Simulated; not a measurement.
# ClH$_{2}$NSi···C$_{2}$H$_{6}$: what the fields show

```yaml
atoms:
  - { symbol: Si, position_ang: [-1.7608, 1.9258, 0.0686] }
  - { symbol: C, position_ang: [1.1769, -0.7061, -0.2912] }
  - { symbol: C, position_ang: [1.0869, -1.8816, 0.6742] }
  - { symbol: N, position_ang: [-2.5013, 1.8109, -1.2941] }
  - { symbol: H, position_ang: [0.3381, -0.7012, -0.9914] }
  - { symbol: H, position_ang: [-2.0292, 1.0324, 1.1868] }
  - { symbol: Cl, position_ang: [-0.3213, 3.2620, 0.6623] }
  - { symbol: H, position_ang: [1.1794, 0.2475, 0.2424] }
  - { symbol: H, position_ang: [2.0941, -0.7459, -0.8820] }
  - { symbol: H, position_ang: [1.9277, -1.8876, 1.3710] }
  - { symbol: H, position_ang: [1.0939, -2.8330, 0.1391] }
  - { symbol: H, position_ang: [0.1690, -1.8444, 1.2651] }
  - { symbol: H, position_ang: [-2.4535, 2.3211, -2.1506] }
```

Method: RHF/def2-SVP.

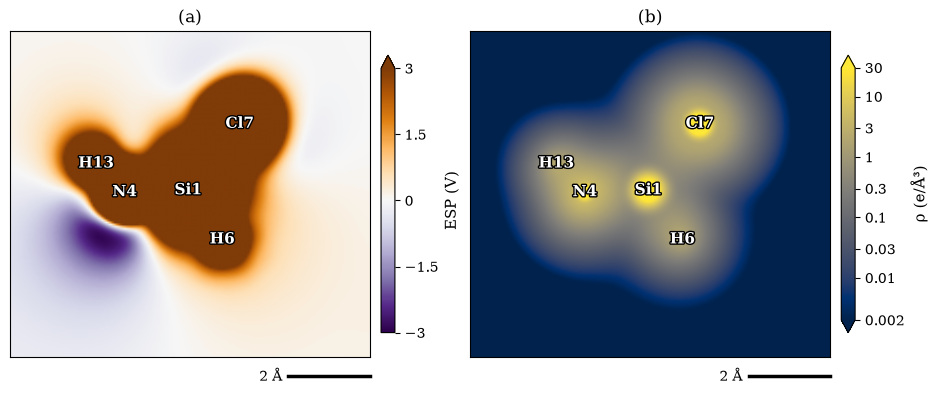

Figure 1. (a) electrostatic potential; (b) total electron density on the plane of atoms N4, Si1 and H6.

Question: What do the fields say about this system?

Answer: Atoms in the plane: Si, N, H and Cl.
Si–N (1.56 Å): ρ is about 1.4 e/Å³ halfway.
Si–Cl (2.05 Å): the density is about 0.88 e/Å³ at the midpoint.
N–H (1.00 Å): ρ is about 2.8 e/Å³ halfway.
Si–H (1.46 Å): the density is about 0.82 e/Å³ at the midpoint.
Outside the dense part of the complex the potential is most negative (−2.9 V) near N4.

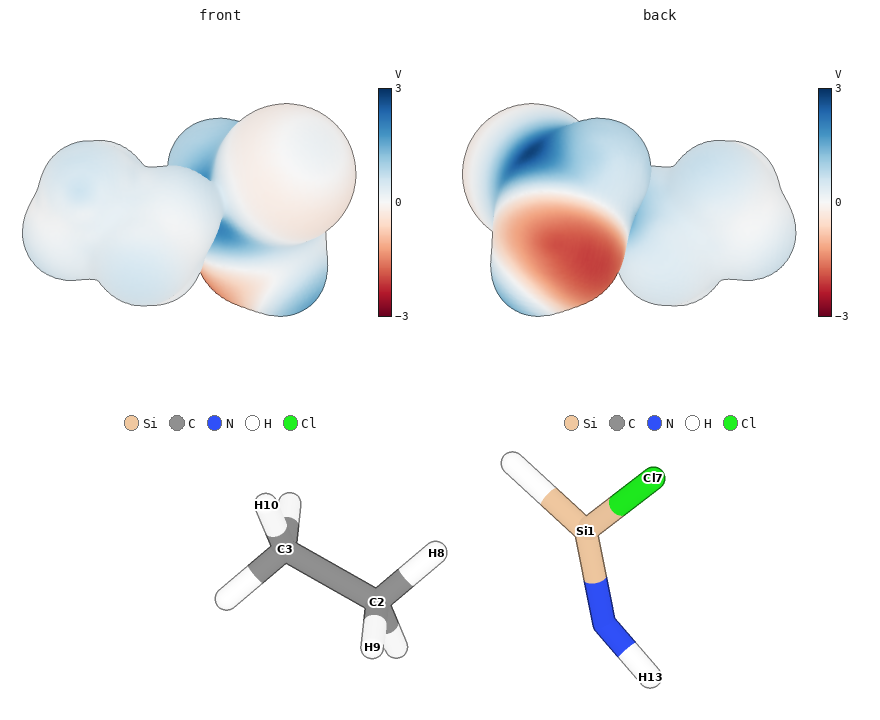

Figure 2. The electrostatic potential painted on the density surface at 0.002 e/bohr³, seen from the front and from behind; red is negative and blue positive. The bare structure is drawn below in the same view.

Question: Describe the electrostatic potential map.

Answer: The most negative region (about −2.0 V) lies over N4, the most positive (about +2.5 V) over Si1. N4 is a likely acceptor of a hydrogen bond.

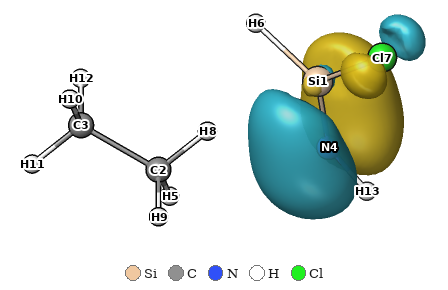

Figure 3. The HOMO at ±0.15 Å⁻³ᐟ² (yellow and cyan are the two phases), seen at a tilt.

Question: Where does this orbital lie, and at what energy?

Answer: Its weight (Hirshfeld) is mainly on N4 (about 60 %), Si1 (about 25 %) and Cl7 (about 5 %). Its energy is −10.60 eV.

Timing: the run behind this (13 atoms in its input) took 40 s on 2 threads of Arm Neoverse V2, with a peak memory of 0.26 GiB. Command: `dft run input.yaml --threads 2 --pin off --max-ram 3072MiB --backend cpu --events-out ev --progress --plain --runs-dir out`. The host was shared, and the program was a development build.
